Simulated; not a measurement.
# 63SiO₂–14B₂O₃–11Na₂O–11CaO (mol %) glass: a cell of the computed structure

A 63SiO₂–14B₂O₃–11Na₂O–11CaO (mol %) glass at 2.61 g/cm³. 111 atoms were melted at 3000 K with Guillot and Sator's pair potential (2007) with the boron terms of Wang and co-workers (2018) and cooled to 300 K at 100 K/ps. After that the atoms were relaxed with PBE in the fixed cell. At this density PBE finds a pressure of 2.2 GPa: the cell would rather grow. The frame is the periodic cell; solids at its faces reach over the edge.

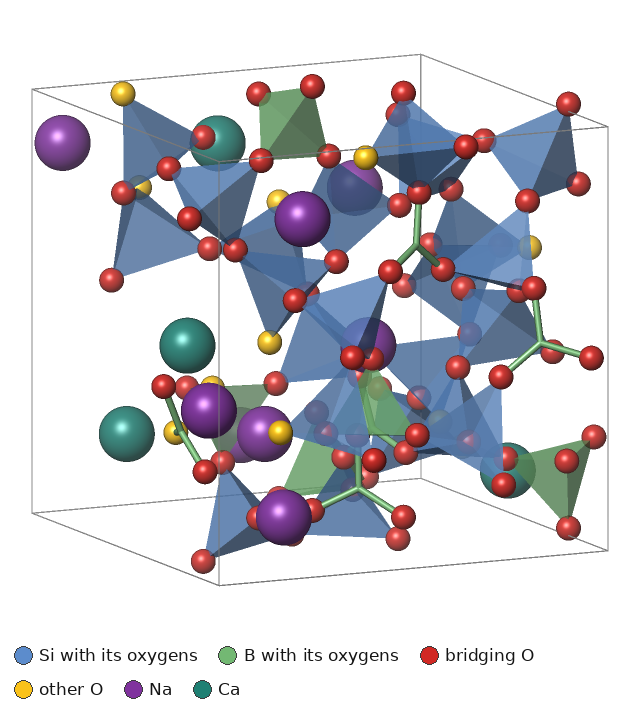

Each solid has a Si or B atom inside and that atom's oxygens at its corners; atoms with fewer than four oxygens are drawn with sticks. 56 of the 67 oxygens (red) bridge: they belong to two or more such atoms. The other 11 (yellow) don't. Neighbouring groups share one corner each, never an edge.

The run (relaxation of atoms, PBE, Na8Ca4Si22B10O67, 111 atoms, k-mesh 1×1×1, cutoff 420 eV) took 5 min on 4 threads of Arm Neoverse V2, shared host.
